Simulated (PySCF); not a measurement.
# C₅H₁₀F₂OSi (SMILES FC(F)[C@H]1C[SiH2]CCO1): what the fields show

The calculation's input:

```
{"job": {"kind": "uv", "xc": "PBE0", "basis": "def2-SVPD", "ip": true}, "charge": 0, "multiplicity": 1}
F      2.886883     1.473917     0.618513
C      1.839016     0.994450     1.326489
F      2.255896    -0.103882     1.987835
C      0.703812     0.655339     0.374124
C      1.071102    -0.486399    -0.571792
Si    -0.433501    -0.970636    -1.600364
C     -1.849664    -0.861470    -0.355753
C     -1.649237     0.358561     0.543319
O     -0.400079     0.372109     1.190809
H      1.525553     1.749676     2.067551
H      0.514579     1.581416    -0.210426
H      1.380356    -1.350655     0.038642
H      1.930979    -0.197576    -1.195418
H     -0.297632    -2.332496    -2.200024
H     -0.646459     0.022142    -2.702537
H     -1.851747    -1.772783     0.265679
H     -2.830601    -0.806732    -0.854956
H     -1.778386     1.292115    -0.043799
H     -2.400359     0.378317     1.347879
```

Run with:

```sh
OMP_NUM_THREADS=1 python probes_run.py task.json out
```

Geometry: PBE0-D3(BJ)/def2-SVP.

The calculation used PBE0/def2-SVPD, SCF density, gas phase in PySCF 2.14.0.

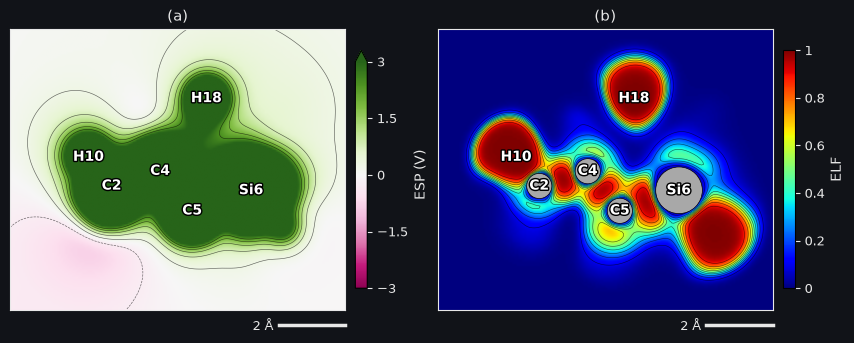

Figure 1. (a) molecular electrostatic potential; (b) ELF on the plane of atoms C2, C4 and C5. Grey discs cover the atomic cores in the ELF map.

> Describe what can be read from this map.

Atoms in the plane: C, Si and H. C–C (1.52 Å): the ELF peaks at about 1 between the atoms; a covalent bond. C–Si (1.89 Å): the ELF peaks at about 0.95 between the atoms: a shared electron pair. C–H (1.10 Å): the ELF climbs to about 1 towards the hydrogen, as it does in any bond to H (a covalent bond by its length). In this plane, outside the dense part of the molecule, the potential is most negative (−0.8 V) near F3, which lies off the plane.

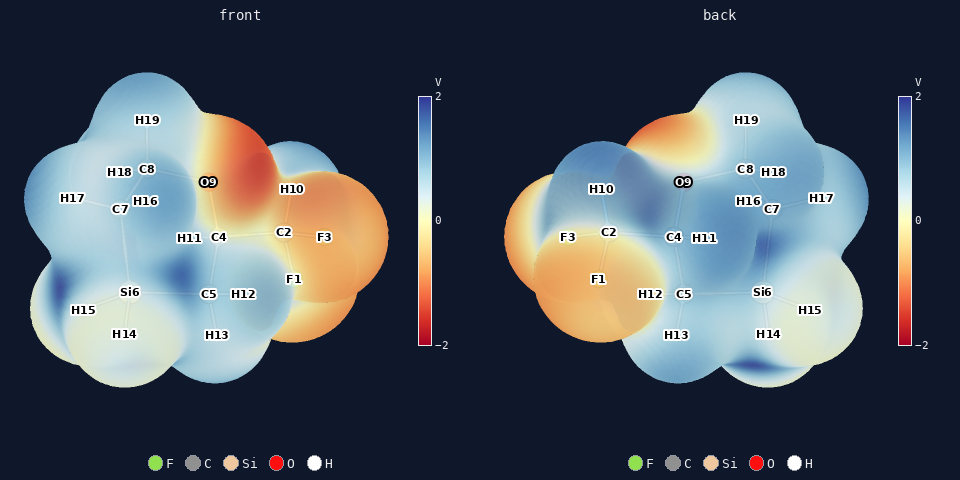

Figure 2. The molecular electrostatic potential painted on the density surface at 0.004 e/bohr³, seen from the front and from behind; the colour scale runs from red (negative) to blue (positive).

> Describe the electrostatic potential map.

The most negative region (about −1.4 V) lies over O9, the most positive (about +1.7 V) over Si6. O9 is a likely acceptor of a hydrogen bond.

> How polar is the molecule by this calculation?

Its dipole moment is 2.47 D.

Run time: the TDDFT PBE0/def2-SVPD run behind this (19 atoms in its input) took 16 min of wall time on one thread of Arm Neoverse N1, with a peak memory of 1.2 GiB. The host was shared, so the time is rough.
